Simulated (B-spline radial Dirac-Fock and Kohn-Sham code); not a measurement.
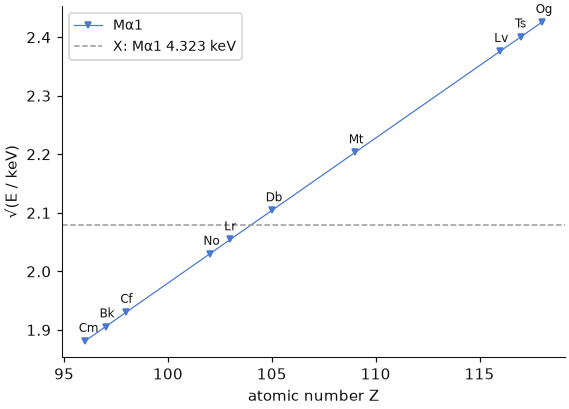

A Moseley plot: square roots of X-ray line energies of free neutral atoms against atomic number. Method: Dirac–Fock ΔSCF (average of configuration, Fermi nucleus, Breit and QED terms, no correlation) (computed with a B-spline radial code).

### The dashed line marks the Mα1 energy of an element X that is left out of the plot. Which element is it?

Rutherfordium, Z = 104: Mα1 = 4.323 keV falls between Lr (4.221 keV) and Db (4.427 keV), and √E is nearly linear in Z.
